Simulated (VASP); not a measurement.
# Gap, carriers and strain in PbF2, part 5 of 10

Aim: the gap of PbF2, the masses at its band edges and their response to strain. The cell is generated by rule, not measured, and may not be a known phase.

VASP 6.6.1, plane waves and PAW; the level of theory is named at each step.

So far, least gap on mesh and path (eV): step 3 (bands on a dense mesh, PBE) 3.31; step 5 (bands with spin-orbit coupling, PBE, spin-orbit coupling) 3.13.

**7. Dielectric tensor, Born charges and zone-centre modes (continued)**

Level of this step: PBE; plane waves and PAW (Pb_d, F); invented cell (VASP).

From OUTCAR (step 7):

```text
   k-points           NKPTS =    131   k-points in BZ     NKDIM =    131   number of bands    NBANDS=     20

   NELECT =      28.0000    total number of electrons

  Total        3.6908340      3.6908340     -0.1300884      0.0000000     -0.0000000      0.0000000
  in kB       92.5353917     92.5353917     -3.2615348      0.0000000     -0.0000000      0.0000000
  external PRESSURE =      60.6030829 kB  Pullay stress =       0.0000000 kB

 POSITION                                       TOTAL-FORCE (eV/Angst)
 -----------------------------------------------------------------------------------
      0.00000      0.00000      0.00000         0.000000      0.000000      0.000000
     -0.00000      2.05757      1.31027        -0.000000     -0.000000     -0.001658
      1.78191      1.02879      4.49958         0.000000      0.000000      0.001658
 -----------------------------------------------------------------------------------
    total drift:                               -0.000000      0.000000      0.000000

 MACROSCOPIC STATIC DIELECTRIC TENSOR (including local field effects in DFT)
 ------------------------------------------------------
           3.240537     0.000000    -0.000000
           0.000000     3.240537     0.000000
           0.000000     0.000000     2.057889
 ------------------------------------------------------

 PIEZOELECTRIC TENSOR (including local field effects)  for field in x, y, z        (C/m^2)
          XX          YY          ZZ          XY          YZ          ZX
  --------------------------------------------------------------------------------
  x     0.00000     0.00000     0.00000     0.00000     0.00000     0.00000
  y     0.00000     0.00000     0.00000     0.00000     0.00000     0.00000
  z     0.00000     0.00000     0.00000     0.00000     0.00000     0.00000

 BORN EFFECTIVE CHARGES (including local field effects) (in |e|, cummulative output)
 ---------------------------------------------------------------------------------
 ion    1
    1     3.47284     0.00000     0.00000
    2     0.00000     3.47284     0.00000
    3     0.00000     0.00000     1.57771
 ion    2
    1    -1.73642     0.00000     0.00000
    2     0.00000    -1.73642     0.00000
    3     0.00000     0.00000    -0.78886
 ion    3
    1    -1.73642     0.00000     0.00000
    2     0.00000    -1.73642    -0.00000
    3     0.00000     0.00000    -0.78886

 Eigenvectors and eigenvalues of the dynamical matrix
 ----------------------------------------------------

   1 f  =    9.125639 THz    57.338083 2PiTHz  304.398563 cm-1    37.740595 meV
             X         Y         Z           dx          dy          dz
      0.000000  0.000000  0.000000    -0.000000    0.000000   -0.000000
     -0.000000  2.057573  1.310271    -0.000000    0.000000   -0.707107
      1.781910  1.028786  4.499579     0.000000   -0.000000    0.707107

   2 f  =    8.084635 THz    50.797258 2PiTHz  269.674386 cm-1    33.435348 meV
             X         Y         Z           dx          dy          dz
      0.000000  0.000000  0.000000    -0.000000    0.000000    0.393338
     -0.000000  2.057573  1.310271    -0.000000    0.000000   -0.650110
      1.781910  1.028786  4.499579     0.000000   -0.000000   -0.650110

   3 f  =    7.083494 THz    44.506906 2PiTHz  236.279930 cm-1    29.294965 meV
             X         Y         Z           dx          dy          dz
      0.000000  0.000000  0.000000    -0.000000    0.000000    0.000000
     -0.000000  2.057573  1.310271    -0.707107    0.000001    0.000000
      1.781910  1.028786  4.499579     0.707107   -0.000001    0.000000

   4 f  =    7.083494 THz    44.506906 2PiTHz  236.279930 cm-1    29.294965 meV
             X         Y         Z           dx          dy          dz
      0.000000  0.000000  0.000000     0.000000   -0.000000    0.000000
     -0.000000  2.057573  1.310271    -0.000001   -0.707107   -0.000000
      1.781910  1.028786  4.499579     0.000001    0.707107    0.000000

   5 f  =    4.350725 THz    27.336409 2PiTHz  145.124550 cm-1    17.993143 meV
             X         Y         Z           dx          dy          dz
      0.000000  0.000000  0.000000     0.392427   -0.000000   -0.000000
     -0.000000  2.057573  1.310271    -0.650385    0.000000   -0.000000
      1.781910  1.028786  4.499579    -0.650385    0.000000   -0.000000

   6 f  =    4.350725 THz    27.336409 2PiTHz  145.124550 cm-1    17.993143 meV
             X         Y         Z           dx          dy          dz
      0.000000  0.000000  0.000000     0.000000    0.392427   -0.000000
     -0.000000  2.057573  1.310271    -0.000000   -0.650385   -0.000000
      1.781910  1.028786  4.499579    -0.000000   -0.650385   -0.000000

   7 f/i=    0.002762 THz     0.017357 2PiTHz    0.092147 cm-1     0.011425 meV
             X         Y         Z           dx          dy          dz
      0.000000  0.000000  0.000000    -0.000000   -0.000000   -0.919394
     -0.000000  2.057573  1.310271    -0.000000   -0.000000   -0.278132
      1.781910  1.028786  4.499579    -0.000000   -0.000000   -0.278132

   8 f/i=    0.005797 THz     0.036424 2PiTHz    0.193368 cm-1     0.023975 meV
             X         Y         Z           dx          dy          dz
      0.000000  0.000000  0.000000    -0.272225    0.878576   -0.000000
     -0.000000  2.057573  1.310271    -0.082127    0.265056   -0.000000
      1.781910  1.028786  4.499579    -0.082127    0.265056   -0.000000

   9 f/i=    0.005797 THz     0.036424 2PiTHz    0.193368 cm-1     0.023975 meV
             X         Y         Z           dx          dy          dz
      0.000000  0.000000  0.000000    -0.878576   -0.272225    0.000000
     -0.000000  2.057573  1.310271    -0.265056   -0.082127    0.000000
      1.781910  1.028786  4.499579    -0.265056   -0.082127    0.000000

 MACROSCOPIC STATIC DIELECTRIC TENSOR IONIC CONTRIBUTION
 ------------------------------------------------------
          13.785075    -0.000000     0.000000
          -0.000000    13.785075    -0.000000
           0.000000    -0.000000     0.821636
 ------------------------------------------------------

 ELASTIC MODULI CONTR FROM IONIC RELAXATION (kBar)
 Direction    XX          YY          ZZ          XY          YZ          ZX
 --------------------------------------------------------------------------------
 XX        -706.8583   -312.7914   -528.1548      0.0000    234.5990     -0.0000
 YY        -312.7914   -706.8583   -528.1548     -0.0000   -234.5990      0.0000
 ZZ        -528.1548   -528.1548   -547.1438     -0.0000     -0.0000      0.0000
 XY           0.0000     -0.0000     -0.0000   -197.0335     -0.0000    277.5326
 YZ         234.5990   -234.5990     -0.0000     -0.0000   -279.3266      0.0000
 ZX          -0.0000      0.0000      0.0000    277.5326      0.0000   -390.9201
 --------------------------------------------------------------------------------

 PIEZOELECTRIC TENSOR IONIC CONTR  for field in x, y, z        (C/m^2)
          XX          YY          ZZ          XY          YZ          ZX
  --------------------------------------------------------------------------------
  x     0.00000    -0.00000     0.00000     0.00000    -0.00000    -0.00000
  y     0.00000    -0.00000    -0.00000     0.00000    -0.00000    -0.00000
  z     0.00000     0.00000     0.00000     0.00000    -0.00000    -0.00000

[... 8 parts as in an earlier step ...]

[... 2 further parts left out ...]
```

Energies printed during the response cycles are not total energies of the cell.

This step gave:

```
bands                     : 20
irreducible k-points      : 131
pressure of the cell      : 6.060 GPa
largest force of the cell : 0.001658 eV/Å
Fermi energy              : 0.5512 eV
gap on the k-mesh         : 3.315 eV
```

Electronic dielectric tensor with local fields:

```
3.24 0.00 0.00
0.00 3.24 0.00
0.00 0.00 2.06
```

Ionic part of the static dielectric tensor:

```
13.79  0.00  0.00
 0.00 13.79  0.00
 0.00  0.00  0.82
```

Born effective charge (e), principal values of the symmetric part by kind of site:

```tsv
atom	atoms with these values	low	middle	high	mean
Pb1	1	1.58	3.47	3.47	2.84
F2	2	-1.74	-1.74	-0.79	-1.42
```

In full for F2:

```
-1.74  0.00  0.00
 0.00 -1.74  0.00
 0.00  0.00 -0.79
```

Infrared lines, with heights relative to the strongest:

```tsv
position (cm⁻¹)	lines merged	squared mode dipole, relative
145	2	100
236	2	0.0
270	1	10
304	1	0.0
```

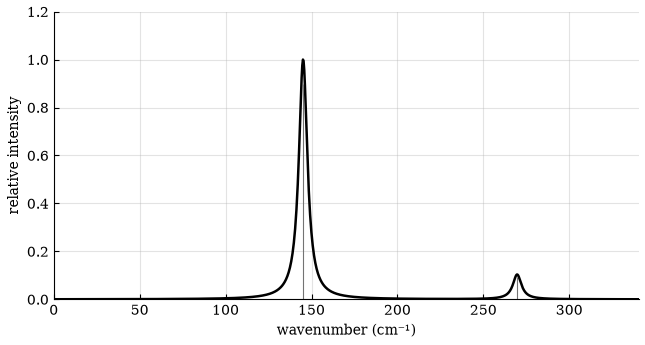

The infrared spectrum, broadened with Lorentzians of width 6 cm⁻¹; bars mark the lines.

Transverse limit, no LO-TO splitting. Modes at Γ, with each element's share of the kinetic energy:

```tsv
mode	frequency (cm⁻¹)	symmetry	IR	Pb %	F %
1	-0.2	acoustic	6.7e-7	85	15
2	-0.2	acoustic	6.7e-7	85	15
3	-0.1	acoustic	9.1e-9	85	15
4	145.1	Eu	0.38	15	85
5	145.1	Eu	0.38	15	85
6	236.3	Eg	0	0	100
7	236.3	Eg	0	0	100
8	269.7	A2u	0.078	15	85
9	304.4	A1g	0	0	100
```

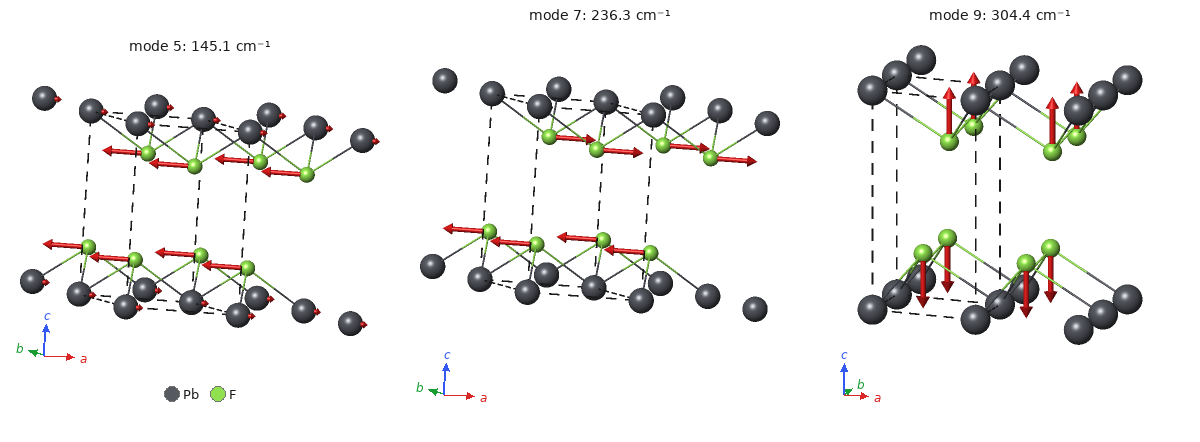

Displacement patterns of modes 5, 7 and 9 at Γ; arrows are exaggerated. Bonds to atoms that aren't drawn are left out. 2×2×1 cells are drawn. Some periodic images of atoms are drawn too.

**8. Bands on the mesh of the strain series**

The unstrained gap is taken on the mesh of the strained cells, so that mesh errors cancel.

Input file INCAR:

```
SYSTEM = PbF2
PREC = Accurate
ENCUT = 520
EDIFF = 1E-06
NELM = 100
ISMEAR = 0
SIGMA = 0.02
LREAL = .FALSE.
ALGO = Normal
GGA = PE
NBANDS = 27
LORBIT = 11
LWAVE = .FALSE.
LCHARG = .FALSE.
KPAR = 4
ISIF = 2
```

Input file POSCAR:

```
PbF2
1.0
    3.5638206500      0.0000000000      0.0000000000
   -1.7819103250      3.0863592170      0.0000000000
    0.0000000000      0.0000000000      5.8098500000
Pb F
1 2
Direct
    0.0000000000      0.0000000000      0.0000000000
    0.3333333330      0.6666666670      0.2255258324
    0.6666666670      0.3333333330      0.7744741676
```

Input file KPOINTS:

```
Automatic mesh
0
Gamma
10 10 6
0 0 0
```

Input file KPOINTS_OPT:

```
Line mode
16
Line-mode
Reciprocal
  0.00000000   0.00000000   0.00000000 GAMMA
  0.50000000   0.00000000   0.00000000 M

  0.50000000   0.00000000   0.00000000 M
  0.33333333   0.33333333   0.00000000 K

  0.33333333   0.33333333   0.00000000 K
  0.00000000   0.00000000   0.00000000 GAMMA

  0.00000000   0.00000000   0.00000000 GAMMA
  0.00000000   0.00000000   0.50000000 A

  0.00000000   0.00000000   0.50000000 A
  0.50000000   0.00000000   0.50000000 L

  0.50000000   0.00000000   0.50000000 L
  0.33333333   0.33333333   0.50000000 H

  0.33333333   0.33333333   0.50000000 H
  0.00000000   0.00000000   0.50000000 A

  0.50000000   0.00000000   0.50000000 L
  0.50000000   0.00000000   0.00000000 M

  0.33333333   0.33333333   0.00000000 K
  0.33333333   0.33333333   0.50000000 H
```

The projector-augmented-wave data sets are Pb_d and F (PBE family, release 64).

Started as:

```
mpirun -np 4 vasp_std
```

Log:

```text
[... set-up lines as in an earlier step ...]
 entering main loop
       N       E                     dE             d eps       ncg     rms          rms(c)
DAV:   1     0.295751356808E+03    0.29575E+03   -0.13677E+04  3931   0.112E+03
DAV:   2     0.127777810402E+02   -0.28297E+03   -0.25961E+03  4030   0.343E+02
DAV:   3    -0.147391470875E+02   -0.27517E+02   -0.27217E+02  4687   0.114E+02
DAV:   4    -0.155085693977E+02   -0.76942E+00   -0.76874E+00  4729   0.202E+01
DAV:   5    -0.155344725174E+02   -0.25903E-01   -0.25900E-01  5383   0.382E+00    0.809E+00
DAV:   6    -0.135206114643E+02    0.20139E+01   -0.86511E+00  5872   0.196E+01    0.284E+00
DAV:   7    -0.135059377106E+02    0.14674E-01   -0.47795E-01  4323   0.353E+00    0.162E+00
DAV:   8    -0.134946386993E+02    0.11299E-01   -0.14967E-01  4542   0.319E+00    0.708E-01
DAV:   9    -0.134887266352E+02    0.59121E-02   -0.20620E-02  5443   0.946E-01    0.138E-01
DAV:  10    -0.134895496190E+02   -0.82298E-03   -0.14950E-03  4247   0.238E-01    0.693E-02
DAV:  11    -0.134895444043E+02    0.52147E-05   -0.17767E-04  4595   0.102E-01    0.116E-02
DAV:  12    -0.134895488575E+02   -0.44532E-05   -0.20120E-05  4518   0.282E-02    0.490E-03
DAV:  13    -0.134895485782E+02    0.27927E-06   -0.52365E-06  4853   0.144E-02
   1 F= -.13489549E+02 E0= -.13489549E+02  d E =-.650047E-43
 Start KPOINTS_OPT (optional k-point list driver)
k-point batch [1-72\144]
       N       E                     dE             ncg
DAV:   1     0.295578982682E+04   -0.35633E+05     3899
DAV:   2    -0.171093095933E+05   -0.20065E+05     4067
DAV:   3    -0.192498772576E+05   -0.21406E+04     4604
DAV:   4    -0.193120844800E+05   -0.62207E+02     4732
DAV:   5    -0.193140970348E+05   -0.20126E+01     5372
DAV:   6    -0.193141682724E+05   -0.71238E-01     4999
DAV:   7    -0.193141726331E+05   -0.43607E-02     5900
DAV:   8    -0.193141726998E+05   -0.66692E-04     4251
DAV:   9    -0.193141727014E+05   -0.16409E-05     3760
DAV:  10    -0.193141727016E+05   -0.16293E-06     3100
k-point batch [73-144\144]
       N       E                     dE             ncg
DAV:   1     0.250947037759E+04   -0.64222E+05     3931
DAV:   2    -0.172346470826E+05   -0.19744E+05     4133
DAV:   3    -0.192835164364E+05   -0.20489E+04     4578
DAV:   4    -0.193430381294E+05   -0.59522E+02     4593
DAV:   5    -0.193450131827E+05   -0.19751E+01     5115
DAV:   6    -0.193451002596E+05   -0.87077E-01     5120
DAV:   7    -0.193451044453E+05   -0.41856E-02     5419
DAV:   8    -0.193451045333E+05   -0.88011E-04     4350
DAV:   9    -0.193451045347E+05   -0.14552E-05     3442
DAV:  10    -0.193451045349E+05   -0.20050E-06     2778
```

The job ended after 79 s (4 MPI ranks of Intel Xeon Platinum 8259CL at 2.50GHz (Skylake/Cascade Lake), shared host; peak memory 1.2 GiB).

OUTCAR, selected parts (step 8):

```text
   k-points           NKPTS =     72   k-points in BZ     NKDIM =     72   number of bands    NBANDS=     27

   NELECT =      28.0000    total number of electrons

 E-fermi :   0.5268

 k-point     2 :       0.1000    0.0000    0.0000
  band No.  band energies     occupation
    ...
     10      -2.3563      2.00000
     11      -2.1383      2.00000
     12      -2.0008      2.00000
     13      -1.9871      2.00000
     14      -0.8553      2.00000
     15       4.5165      0.00000
     16       7.9341      0.00000
     17       8.8838      0.00000
     18       9.1303      0.00000
     19      13.8607      0.00000
    ...

  Total        3.6852938      3.6852938     -0.1345983      0.0000000      0.0000000      0.0000000
  in kB       92.3964881     92.3964881     -3.3746048      0.0000000      0.0000000      0.0000000
  external PRESSURE =      60.4727905 kB  Pullay stress =       0.0000000 kB

 POSITION                                       TOTAL-FORCE (eV/Angst)
 -----------------------------------------------------------------------------------
      0.00000      0.00000      0.00000         0.000000      0.000000      0.000000
     -0.00000      2.05757      1.31027         0.000000      0.000000     -0.002026
      1.78191      1.02879      4.49958        -0.000000     -0.000000      0.002026
 -----------------------------------------------------------------------------------
    total drift:                               -0.000000      0.000000      0.000000

  FREE ENERGIE OF THE ION-ELECTRON SYSTEM (eV)
  ---------------------------------------------------
  free  energy   TOTEN  =       -13.4895485782 eV

  energy  without entropy=      -13.4895485782  energy(sigma->0) =      -13.48954858

[... 10 parts as in an earlier step ...]

[... 6 further parts left out ...]
```

This step gave:

```
SCF cycles                        : 13
bands                             : 27
irreducible k-points              : 72
free energy (TOTEN)               : -13.49 eV
Fermi energy                      : 0.5268 eV
pressure                          : 6.047 GPa
least gap on mesh and path        : 3.315 eV
least direct gap on mesh and path : 3.884 eV
```

Electronic bands along the path, in eV, zero at the valence-band top; v1 is the highest filled band, c1 the lowest empty one:

```tsv
point	v4	v3	v2	v1	c1	c2	c3	c4
Γ	-2.37	-2.37	-2.37	-1.41	3.88	8.01	8.86	8.86
M	-3.06	-2.34	-2.31	-0.22	3.66	6.90	7.94	10.13
K	-3.30	-2.43	-2.43	-0.03	5.03	5.03	7.17	10.96
Γ	-2.37	-2.37	-2.37	-1.41	3.88	8.01	8.86	8.86
A	-2.63	-2.35	-2.35	-1.02	3.32	8.86	8.86	9.94
L	-2.95	-2.37	-2.30	-0.28	3.72	6.57	7.94	9.73
H	-3.37	-2.32	-2.32	0.00	5.04	5.04	6.82	11.29
A	-2.63	-2.35	-2.35	-1.02	3.32	8.86	8.86	9.94
jump to L	-2.95	-2.37	-2.30	-0.28	3.72	6.57	7.94	9.73
M	-3.06	-2.34	-2.31	-0.22	3.66	6.90	7.94	10.13
jump to K	-3.30	-2.43	-2.43	-0.03	5.03	5.03	7.17	10.96
H	-3.37	-2.32	-2.32	0.00	5.04	5.04	6.82	11.29
```

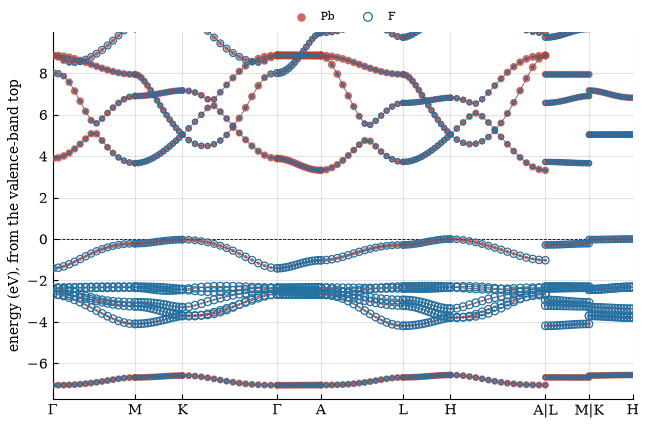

Electronic bands along the path; dots are coloured as in the legend, and their area grows with the weight.

The path shows an indirect gap of 3.32 eV (valence top at H, conduction bottom at A). The least direct gap is 3.88 eV.

(Continued in part 6 of 10.)

[Lines on the potential files, build, host, timing and source positions are cut from VASP's logs without a mark.]

[Logs are printed without paths, hosts, clocks, repeated set-up lines and the standing remarks that a program may print on its own settings, such as how far it seeks lower states.]

[Hosts, paths, dates, database ids (printed as entryN), source tags and the programs' standing remarks are cut or masked in the printed files.]

[In band tables of VASP the shares of atoms and orbitals are scaled to a sum of 1 inside the atoms' spheres.]
